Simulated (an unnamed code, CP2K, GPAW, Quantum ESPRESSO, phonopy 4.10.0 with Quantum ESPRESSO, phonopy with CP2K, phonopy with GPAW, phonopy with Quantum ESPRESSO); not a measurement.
**Be3Sb (Pm-3m): modes at Γ in several programs**

Wanted: relaxed cell and Γ modes of Be3Sb (Pm-3m), from more than one program.

Method: DFT LDA, scalar-relativistic, plane waves, PseudoDojo norm-conserving pseudopotentials (first level), in Quantum ESPRESSO 7.5.

The structure was built from a prototype and need not be the compound's stable phase.

### Step 1. The starting structure

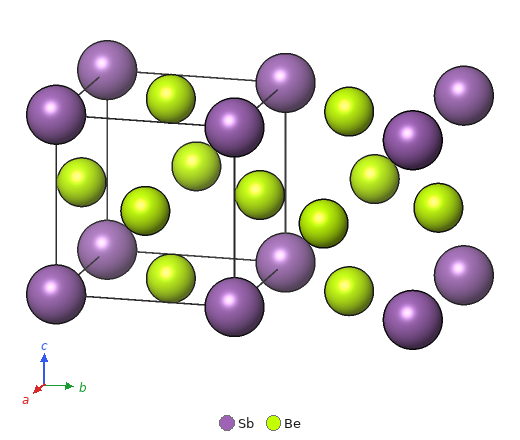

Start, viewed slightly off an axis; antimony purple, beryllium green. 1×2×1 cells are drawn. Some periodic images of atoms are drawn too.

### Step 2. A probe with smearing

A cheap run with smearing and empty bands tells whether the crystal has a gap, which sets the smearing width and the k meshes later on.

This step: DFT LDA, scalar-relativistic, plane waves, PAW; PAW set soft_1 (unnamed code).

File input.yaml:

```yaml
crystal:
  lattice:
    - [3.68206563, 0.0, 0.0]
    - [0.0, 3.68206563, 0.0]
    - [0.0, 0.0, 3.68206563]
  atoms:
    - { symbol: Sb, position: [0.0, 0.0, 0.0] }
    - { symbol: Be, position: [0.0, 0.5, 0.5] }
    - { symbol: Be, position: [0.5, 0.0, 0.5] }
    - { symbol: Be, position: [0.5, 0.5, 0.0] }
kpoints:
  mp_grid: { grid: [6, 6, 6] }
hamiltonian:
  xc: lda
  pseudopotentials: { kind: paw, paw: { folder: soft_1 }, xc_functional: pbe }
scf:
  occupations: { method: gaussian, width: 0.1 }
output:
  forces: true
  stress: true
  eigenvalues: true
```

Run with:

```sh
$ dft run input.yaml --threads 4 --pin off --max-ram 9216MiB --backend cpu --events-out ev --progress --plain --runs-dir out
```

Numbers of over 12 decimals in the logs are rounded to 6 here.

The log of the run:

```text
Engine: dft, aarch64-unknown-linux-gnu
Pseudopotentials: kind: paw
Pseudopotential: Sb, paw, valence charge 15, recommended cutoff 420 eV (normal), soft_1/Sb.paw
Pseudopotential: Be, paw, valence charge 2, recommended cutoff 420 eV (normal), soft_1/Be.paw
Functional definition: SPW92
  exchange = slater_x
  correlation = pw_c
Crystal: 4 atoms, lattice volume = 49.920 Å³
Basis set: ecut = 420 eV, 949 PW (Γ)
Bands: 15, of which v1, the nominal top of the filled ones, is band 11 counted from 1 (10 counted from 0)
Symmetry: 48 space group operations
Space group: Pm-3m (ITA 221), of the structure as read, at distance tolerance 3.7e-5 Å
k-points: 20 of 216
Non-local potential: Sb, projectors of the file, l = 0: 2, l = 1: 2, l = 2: 2, l = 3: 1
Non-local potential: Be, projectors of the file, l = 0: 2, l = 1: 2, l = 2: 1
PAW form: soft (Blöchl's): semilocal exchange-correlation on the pseudo side does not see the compensation charge
[...]
E_smearing   = -0.009422  (= −TS)
  E_closure    = -0.000000  (closes the sum)
  Σ components = -6597.930775   (vs F -6597.930775, Δ=0.00e0)
--- Forces (eV/Å), atoms counted from 1 ---
  atom   1  Sb    -0.00000000     0.00000000     0.00000000
  atom   2  Be     0.00000000    -0.00000000     0.00000000
  atom   3  Be     0.00000000    -0.00000000     0.00000000
  atom   4  Be     0.00000000     0.00000000     0.00000000
  max |Σ_I F_I| component: 9.82e-31 eV/Å
--- Stress (GPa, compression-positive) ---
        0.260266       0.000000       0.000000
        0.000000       0.260266       0.000000
        0.000000       0.000000       0.260266
  P = ⅓ Tr σ = 0.2603 GPa (2.603 kbar)
--- Band table (eV; the first three rows and the last of 20) ---
  k-point 0: bands = [... 7 lower, 6.7558, 6.7558, 9.4838, 11.4930, 11.4930, 15.6766, 15.6766, 15.6766]
  k-point 1: bands = [... 7 lower, 7.0694, 7.0694, 10.2126, 11.5333, 13.1665, 14.4303, 14.4303, 15.4173]
  k-point 2: bands = [... 7 lower, 7.9622, 7.9622, 11.0179, 11.6237, 12.0832, 12.0832, 13.7480, 14.9461]
  k-point 19: bands = [... 7 lower, 4.3842, 4.3842, 6.8102, 8.8405, 8.8405, 8.8405, 20.3779, 20.3779]
[key lines of the parts left out:]
SCF converged after 7 iterations
Free energy (F): -6597.930775 eV
Fermi energy:    10.929395 eV
```

Run time: 0.42 s. Hardware: 4 threads of Arm Neoverse V2, shared host; peak memory 0.28 GiB; 1.1 s of CPU time.

Worked out from the results:

* pressure: 0.2603 GPa
* volume per atom: 12.48 Å³
* gap on the k-mesh: 0 eV

No gap opens on this mesh, so smearing is kept; the start stands at 0.26 GPa.

### Step 3. The level's own cell, Quantum ESPRESSO LDA

A level has its own equilibrium cell, which is sought here; levels that aren't relaxed below take the first one's cell. Plane waves with PseudoDojo NC potentials: the basis doesn't move with the atoms and converges with the cutoff.

This step: DFT LDA, scalar-relativistic, plane waves, PseudoDojo norm-conserving pseudopotentials (Quantum ESPRESSO 7.5).

File relax.py:

```python
import os
import numpy as np
from ase.io import read, write
from ase.calculators.espresso import Espresso, EspressoProfile
from ase.constraints import FixSymmetry
from ase.optimize import BFGS
from ase.filters import FrechetCellFilter

def calculator(label):
    return Espresso(profile=EspressoProfile(command='mpirun -n 4 pw.x -nk 4', pseudo_dir=os.path.abspath('pseudo')), directory=label,
                    pseudopotentials={'Sb': 'Sb.upf', 'Be': 'Be.upf'}, kpts=(12, 12, 12),
                    input_data=dict(ecutwfc=92.0, ecutrho=368.0, occupations='smearing', smearing='fd', degauss=0.00735, conv_thr=1e-10,
                                    mixing_beta=0.7, electron_maxstep=200, tprnfor=True, tstress=True, disk_io='none'))

atoms = read('POSCAR')
atoms.set_constraint(FixSymmetry(atoms, symprec=1e-3))
atoms.calc = calculator('relax')
opt = BFGS(FrechetCellFilter(atoms), trajectory='relax.traj')
if not opt.run(fmax=0.002, steps=80):
    raise RuntimeError('relaxation not converged')
print('cell', atoms.cell.cellpar().round(4), 'volume per atom', round(atoms.get_volume() / len(atoms), 4))
```

File POSCAR:

```
Sb Be
 1.0000000000000000
     3.6820656299999999    0.0000000000000000    0.0000000000000000
     0.0000000000000000    3.6820656299999999    0.0000000000000000
     0.0000000000000000    0.0000000000000000    3.6820656299999999
 Sb  Be 
   1   3
Direct
  0.0000000000000000  0.0000000000000000  0.0000000000000000
  0.0000000000000000  0.5000000000000000  0.5000000000000000
  0.5000000000000000  0.0000000000000000  0.5000000000000000
  0.5000000000000000  0.5000000000000000  0.0000000000000000
```

Run with:

```sh
$ python relax.py
```

The log of the run:

```text
[clock times left out]
Step          Energy          fmax
BFGS:    0    -3595.499181        0.052423
BFGS:    1    -3595.499295        0.048119
BFGS:    2    -3595.499915        0.000669
cell [ 3.6905  3.6905  3.6905 90.     90.     90.    ] volume per atom 12.5657
```

The steps of the relaxation:

| step | energy less that of the first step (eV) | volume (Å³) |
| --- | --- | --- |
| 1 | 0.0000 | 49.92 |
| 2 | -0.0001 | 49.95 |
| 3 | -0.0007 | 50.26 |

| conventional cell, symmetrised | before | after | change |
| --- | --- | --- | --- |
| a (Å) | 3.682 | 3.690 | +0.2 % |
| b (Å) | 3.682 | 3.690 | +0.2 % |
| c (Å) | 3.682 | 3.690 | +0.2 % |
| volume (Å³/atom) | 12.48 | 12.57 | +0.7 % |

The relaxed structure:

```
CELL_PARAMETERS angstrom
3.69047 0.00000 0.00000
0.00000 3.69047 0.00000
0.00000 0.00000 3.69047
ATOMIC_POSITIONS crystal
Sb 0.00000 0.00000 0.00000
Be 0.00000 0.50000 0.50000
Be 0.50000 0.00000 0.50000
Be 0.50000 0.50000 0.00000
```

Numbers from this step:

| Item | Value |
| --- | --- |
| volume per atom | 12.57 Å³ |

The cutoff is raised for this step, since the stress converges more slowly than the forces and a low one would shrink the cell.

### Step 4. Forces on displaced atoms, Quantum ESPRESSO LDA (own cell)

At the zone centre all cells move alike, so single atoms of the unit cell are moved, by 0.01 Å along the few directions that symmetry leaves unlike.

File forces.py:

```python
import os
import numpy as np
from ase.io import read, write
from ase.calculators.espresso import Espresso, EspressoProfile
from glob import glob

def calculator(label):
    return Espresso(profile=EspressoProfile(command='mpirun -n 4 pw.x -nk 4', pseudo_dir=os.path.abspath('pseudo')), directory=label,
                    pseudopotentials={'Sb': 'Sb.upf', 'Be': 'Be.upf'}, kpts=(12, 12, 12),
                    input_data=dict(ecutwfc=76.0, ecutrho=304.0, occupations='smearing', smearing='fd', degauss=0.00735, conv_thr=1e-10,
                                    mixing_beta=0.7, electron_maxstep=200, tprnfor=True, tstress=False, disk_io='none'))

forces = []
for name in sorted(glob('POSCAR-*')):
    atoms = read(name, format='vasp')
    atoms.calc = calculator(name.replace('POSCAR', 'disp'))
    forces.append(atoms.get_forces())
    print(name, 'energy', round(atoms.get_potential_energy(), 6), 'eV  largest force', round(float(abs(forces[-1]).max()), 5), 'eV/A', flush=True)
np.save('forces.npy', np.array(forces))
```

File POSCAR:

```
Sb Be
 1.0000000000000000
     3.6904712000000002    0.0000000000000000    0.0000000000000000
     0.0000000000000000    3.6904712000000002    0.0000000000000000
     0.0000000000000000    0.0000000000000000    3.6904712000000002
 Sb  Be 
   1   3
Direct
  0.0000000000000000  0.0000000000000000  0.0000000000000000
  0.0000000000000000  0.4999999999999999  0.4999999999999999
  0.4999999999999999  0.0000000000000000  0.4999999999999999
  0.4999999999999999  0.4999999999999999  0.0000000000000000
```

File displace.py:

```python
import phonopy
from phonopy.interface.calculator import read_crystal_structure, write_supercells_with_displacements

cell, info = read_crystal_structure('POSCAR', interface_mode='vasp')
ph = phonopy.Phonopy(cell, supercell_matrix=[1, 1, 1], primitive_matrix='P')
ph.generate_displacements(distance=0.01)
write_supercells_with_displacements('vasp', ph.supercell, ph.supercells_with_displacements)
ph.save('phonopy_disp.yaml')
print(len(ph.supercells_with_displacements), 'displaced supercells of', len(ph.supercell), 'atoms')
```

Run with:

```sh
$ python displace.py
$ python forces.py
```

The log of the run:

```text
POSCAR-001 energy -3595.47783 eV  largest force 0.05302 eV/A
POSCAR-002 energy -3595.478076 eV  largest force 0.02397 eV/A
```

The largest force components lie between 0.024 and 0.053 eV/Å.

### Step 5. From forces to phonons, Quantum ESPRESSO LDA (own cell)

Forces over shifts give the constants, symmetry fills in the rest, and the drift of the forces is removed so that the acoustic modes vanish at Γ.

File phonons.py:

```python
import numpy as np
import phonopy

ph = phonopy.load('phonopy_disp.yaml', produce_fc=False, is_nac=False)
f = np.load('forces.npy')
ph.forces = f - f.mean(axis=1, keepdims=True)
ph.produce_force_constants()
ph.symmetrize_force_constants()
ph.run_qpoints([[0, 0, 0]])
print('THz', np.round(ph.qpoints.frequencies[0], 3))
ph.set_irreps([0, 0, 0], degeneracy_tolerance=0.05)
ph.show_irreps()
```

Run with:

```sh
$ python phonons.py
```

The log of the run:

```text
THz [-6.867 -6.867 -6.867 -0.    -0.    -0.     6.02   6.02   6.02  10.125
 10.125 10.125]

-------------------------------
  Irreducible representations
-------------------------------
q-point: [0. 0. 0.]
Point group: m-3m
Point group at q-point: m-3m

Original rotation matrices:

     1         2         3         4         5         6
 --------  --------  --------  --------  --------  --------
  1  0  0  -1  0  0   0 -1  0   0  1  0  -1  0  0   1  0  0
  0  1  0   0 -1  0   1  0  0  -1  0  0   0 -1  0   0  1  0
  0  0  1   0  0 -1   0  0  1   0  0 -1   0  0  1   0  0 -1

     7         8         9        10        11        12
 --------  --------  --------  --------  --------  --------
  0  1  0   0 -1  0   1  0  0  -1  0  0   0 -1  0   0  1  0
 -1  0  0   1  0  0   0 -1  0   0  1  0  -1  0  0   1  0  0
  0  0  1   0  0 -1   0  0 -1   0  0  1   0  0 -1   0  0  1

    13        14        15        16        17        18
 --------  --------  --------  --------  --------  --------
 -1  0  0   1  0  0   0  1  0   0 -1  0   0  0  1   0  0 -1
  0  1  0   0 -1  0   1  0  0  -1  0  0   1  0  0  -1  0  0
  0  0 -1   0  0  1   0  0 -1   0  0  1   0  1  0   0 -1  0

    19        20        21        22        23        24
 --------  --------  --------  --------  --------  --------
  0  0  1   0  0 -1   0  0  1   0  0 -1   0  0  1   0  0 -1
  0 -1  0   0  1  0  -1  0  0   1  0  0   0  1  0   0 -1  0
  1  0  0  -1  0  0   0 -1  0   0  1  0  -1  0  0   1  0  0

    25        26        27        28        29        30
 --------  --------  --------  --------  --------  --------
  0  0 -1   0  0  1   0  0 -1   0  0  1   0  0 -1   0  0  1
  1  0  0  -1  0  0   0 -1  0   0  1  0  -1  0  0   1  0  0
  0 -1  0   0  1  0  -1  0  0   1  0  0   0  1  0   0 -1  0

    31        32        33        34        35        36
 --------  --------  --------  --------  --------  --------
  0  0 -1   0  0  1   0  1  0   0 -1  0   1  0  0  -1  0  0
[...]
37        38        39        40        41        42
 --------  --------  --------  --------  --------  --------
[...]
43        44        45        46        47        48
 --------  --------  --------  --------  --------  --------
[...]
Transformation matrix:

 1.000  0.000  0.000
 0.000  1.000  0.000
 0.000  0.000  1.000

Rotation matrices after transformation matrix:

     E         i        C4        S4       C4^2       sgh
 --------  --------  --------  --------  --------  --------
[...]
C4        S4       C4^2       sgh       C2        sgd
 --------  --------  --------  --------  --------  --------
[...]
C4^2       sgh       C2        sgd       C3        S6
 --------  --------  --------  --------  --------  --------
[...]
C2        sgd       C3        S6        C4        S4
 --------  --------  --------  --------  --------  --------
[...]
C3        S6        C2        sgd       C3        S6
 --------  --------  --------  --------  --------  --------
[...]
C4        S4        C3        S6        C4        S4
 --------  --------  --------  --------  --------  --------
[...]
0  1  0   0 -1  0   0  0  1   0  0 -1   0  0  1   0  0 -1
  1  0  0  -1  0  0   1  0  0  -1  0  0   0 -1  0   0  1  0

    C3        S6        C2        sgd       C3        S6
 --------  --------  --------  --------  --------  --------
  0 -1  0   0  1  0  -1  0  0   1  0  0   0 -1  0   0  1  0
  0  0  1   0  0 -1   0  0  1   0  0 -1   0  0 -1   0  0  1
 -1  0  0   1  0  0   0  1  0   0 -1  0   1  0  0  -1  0  0

    C2        sgd       C3        S6        C4        S4
 --------  --------  --------  --------  --------  --------
 -1  0  0   1  0  0   0  1  0   0 -1  0   1  0  0  -1  0  0
  0  0 -1   0  0  1   0  0 -1   0  0  1   0  0 -1   0  0  1
  0 -1  0   0  1  0  -1  0  0   1  0  0   0  1  0   0 -1  0

Character table:

  1 (  -6.867): T1u
    ( 3,   0.0) ( 3, 180.0) ( 1,   0.0) ( 1, 180.0) ( 1, 180.0) ( 1,   0.0)
    ( 1,   0.0) ( 1, 180.0) ( 1, 180.0) ( 1,   0.0) ( 1, 180.0) ( 1,   0.0)
    ( 1, 180.0) ( 1,   0.0) ( 1, 180.0) ( 1,   0.0) ( 0,   0.0) ( 0,   0.0)
    ( 1, 180.0) ( 1,   0.0) ( 0,   0.0) ( 0,   0.0) ( 1,   0.0) ( 1, 180.0)
    ( 0,   0.0) ( 0,   0.0) ( 1, 180.0) ( 1,   0.0) ( 0,   0.0) ( 0,   0.0)
    ( 1,   0.0) ( 1, 180.0) ( 0,   0.0) ( 0,   0.0) ( 1,   0.0) ( 1, 180.0)
    ( 0,   0.0) ( 0,   0.0) ( 1, 180.0) ( 1,   0.0) ( 0,   0.0) ( 0,   0.0)
    ( 1, 180.0) ( 1,   0.0) ( 0,   0.0) ( 0,   0.0) ( 1,   0.0) ( 1, 180.0)

  4 (  -0.000): T1u
    ( 3,   0.0) ( 3, 180.0) ( 1,   0.0) ( 1, 180.0) ( 1, 180.0) ( 1,   0.0)
    ( 1,   0.0) ( 1, 180.0) ( 1, 180.0) ( 1,   0.0) ( 1, 180.0) ( 1,   0.0)
    ( 1, 180.0) ( 1,   0.0) ( 1, 180.0) ( 1,   0.0) ( 0,   0.0) ( 0,   0.0)
    ( 1, 180.0) ( 1,   0.0) ( 0,   0.0) ( 0,   0.0) ( 1,   0.0) ( 1, 180.0)
    ( 0,   0.0) ( 0,   0.0) ( 1, 180.0) ( 1,   0.0) ( 0,   0.0) ( 0,   0.0)
    ( 1,   0.0) ( 1, 180.0) ( 0,   0.0) ( 0,   0.0) ( 1,   0.0) ( 1, 180.0)
    ( 0,   0.0) ( 0,   0.0) ( 1, 180.0) ( 1,   0.0) ( 0,   0.0) ( 0,   0.0)
    ( 1, 180.0) ( 1,   0.0) ( 0,   0.0) ( 0,   0.0) ( 1,   0.0) ( 1, 180.0)

  7 (   6.020): T2u
[...]
10 (  10.125): T1u
    ( 3,   0.0) ( 3, 180.0) ( 1,   0.0) ( 1, 180.0) ( 1, 180.0) ( 1,   0.0)
    ( 1,   0.0) ( 1, 180.0) ( 1, 180.0) ( 1,   0.0) ( 1, 180.0) ( 1,   0.0)
    ( 1, 180.0) ( 1,   0.0) ( 1, 180.0) ( 1,   0.0) ( 0,   0.0) ( 0,   0.0)
    ( 1, 180.0) ( 1,   0.0) ( 0,   0.0) ( 0,   0.0) ( 1,   0.0) ( 1, 180.0)
    ( 0,   0.0) ( 0,   0.0) ( 1, 180.0) ( 1,   0.0) ( 0,   0.0) ( 0,   0.0)
    ( 1,   0.0) ( 1, 180.0) ( 0,   0.0) ( 0,   0.0) ( 1,   0.0) ( 1, 180.0)
    ( 0,   0.0) ( 0,   0.0) ( 1, 180.0) ( 1,   0.0) ( 0,   0.0) ( 0,   0.0)
    ( 1, 180.0) ( 1,   0.0) ( 0,   0.0) ( 0,   0.0) ( 1,   0.0) ( 1, 180.0)
```

Worked out from the results:

| Quantity | Value |
| --- | --- |
| highest optical zone-centre mode (no LO-TO term) | 337.7 cm⁻¹ |
| lowest optical zone-centre mode | -229.0 cm⁻¹ |

No LO-TO term; unit eigenvectors of the mass-weighted matrix. Modes at Γ, with each element's share of the kinetic energy (negative means imaginary):

| mode | frequency (cm⁻¹) | symmetry | Sb % | Be % |
| --- | --- | --- | --- | --- |
| 1 | -229.0 | T1u | 5 | 95 |
| 2 | -229.0 | T1u | 5 | 95 |
| 3 | -229.0 | T1u | 5 | 95 |
| 4 | 0.0 | T1u | 82 | 18 |
| 5 | 0.0 | T1u | 82 | 18 |
| 6 | 0.0 | T1u | 82 | 18 |
| 7 | 200.8 | T2u | 0 | 100 |
| 8 | 200.8 | T2u | 0 | 100 |
| 9 | 200.8 | T2u | 0 | 100 |
| 10 | 337.7 | T1u | 13 | 87 |
| 11 | 337.7 | T1u | 13 | 87 |
| 12 | 337.7 | T1u | 13 | 87 |

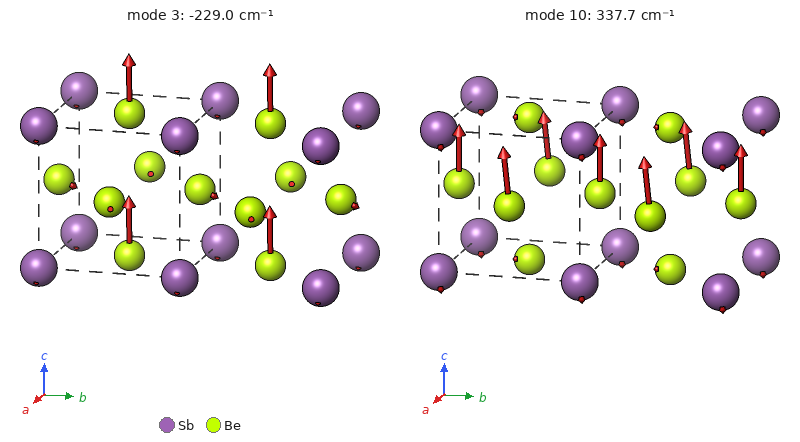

Displacement patterns of modes 3 and 10 at Γ; arrows are exaggerated. 1×2×1 cells are drawn. Some periodic images of atoms are drawn too.

The lowest optical mode at Γ is imaginary, 229i cm⁻¹.

### Step 6. Relaxing the cell, GPAW LDA

A level has its own equilibrium cell, which is sought here; levels that aren't relaxed below take the first one's cell. Plane waves don't move with the atoms and converge with the cutoff; the PAW setups add fixed atomic parts.

This step: DFT LDA, scalar-relativistic, plane waves, GPAW PAW setups (GPAW 26.7.0).

File relax.py:

```python
import os
import numpy as np
from ase.io import read, write
from gpaw import GPAW, PW, FermiDirac
from ase.constraints import FixSymmetry
from ase.optimize import BFGS
from ase.filters import FrechetCellFilter

def calculator(label):
    return GPAW(mode=PW(850), xc='LDA', kpts={'size': (12, 12, 12), 'gamma': True}, occupations=FermiDirac(0.1),
                convergence={'forces': 1e-4, 'density': 1e-7}, maxiter=200, txt=label + '.txt')

atoms = read('POSCAR')
atoms.set_constraint(FixSymmetry(atoms, symprec=1e-3))
atoms.calc = calculator('relax')
opt = BFGS(FrechetCellFilter(atoms), trajectory='relax.traj')
if not opt.run(fmax=0.002, steps=80):
    raise RuntimeError('relaxation not converged')
print('cell', atoms.cell.cellpar().round(4), 'volume per atom', round(atoms.get_volume() / len(atoms), 4))
```

POSCAR is that of step 4.

Run with:

```sh
$ mpirun -n 4 gpaw python relax.py
```

The log of the run:

```text
[clock times left out]
Step          Energy          fmax
BFGS:    0      -15.103191        0.016256
BFGS:    1      -15.103202        0.014951
BFGS:    2      -15.103267        0.000090
cell [ 3.6931  3.6931  3.6931 90.     90.     90.    ] volume per atom 12.593
cell [ 3.6931  3.6931  3.6931 90.     90.     90.    ] volume per atom 12.593
cell [ 3.6931  3.6931  3.6931 90.     90.     90.    ] volume per atom 12.593
cell [ 3.6931  3.6931  3.6931 90.     90.     90.    ] volume per atom 12.593
```

Little changed from the start: no atom moved by 0.005 Å and no cell edge by 0.1 %.

Worked out from the results:

| Quantity | Value |
| --- | --- |
| volume per atom | 12.59 Å³ |

Its volume is 0.2 % above that of the first level. The cutoff is raised for this step, since the stress converges more slowly than the forces and a low one would shrink the cell.

### Step 7. Displaced cells, GPAW LDA (own cell)

File forces.py:

```python
import os
import numpy as np
from ase.io import read, write
from gpaw import GPAW, PW, FermiDirac
from glob import glob
from ase.parallel import parprint, world

def calculator(label):
    return GPAW(mode=PW(650), xc='LDA', kpts={'size': (12, 12, 12), 'gamma': True}, occupations=FermiDirac(0.1),
                convergence={'forces': 1e-4, 'density': 1e-7}, maxiter=200, txt=label + '.txt')

forces = []
for name in sorted(glob('POSCAR-*')):
    atoms = read(name, format='vasp')
    atoms.calc = calculator(name.replace('POSCAR', 'disp'))
    forces.append(atoms.get_forces())
    parprint(name, 'energy', round(atoms.get_potential_energy(), 6), 'eV  largest force', round(float(abs(forces[-1]).max()), 5), 'eV/A', flush=True)
if world.rank == 0:
    np.save('forces.npy', np.array(forces))
```

File POSCAR:

```
Sb Be
 1.0000000000000000
     3.6931417000000009    0.0000000000000000    0.0000000000000000
     0.0000000000000000    3.6931417000000009    0.0000000000000000
     0.0000000000000000    0.0000000000000000    3.6931417000000009
 Sb  Be 
   1   3
Direct
  0.0000000000000000  0.0000000000000000  0.0000000000000000
  0.0000000000000000  0.5000000000000000  0.5000000000000000
  0.5000000000000000  0.0000000000000000  0.5000000000000000
  0.5000000000000000  0.5000000000000000  0.0000000000000000
```

displace.py is that of step 4.

Run with:

```sh
$ python displace.py
$ mpirun -n 4 gpaw python forces.py
```

The log of the run:

```text
POSCAR-001 energy -15.076684 eV  largest force 0.05208 eV/A
POSCAR-002 energy -15.076928 eV  largest force 0.0235 eV/A
```

Numbers from this step:

| Property | Result |
| --- | --- |
| net force left over, by displaced cell | 0, 0 eV/Å |

The largest force components lie between 0.024 and 0.052 eV/Å. The forces are taken at 650 eV, well under the cutoff of the relaxation, so they carry a larger basis error.

(Part 1 of 3 ends here.)

[Host names and launcher messages were left out of these logs when they were recorded.]

[Logs are printed without paths, hosts, clocks, repeated set-up lines and the standing remarks that a program may print on its own settings, such as how far it seeks lower states.]

[Hosts, paths, dates, database ids (printed as entryN), source tags and the programs' standing remarks are cut or masked in the printed files.]
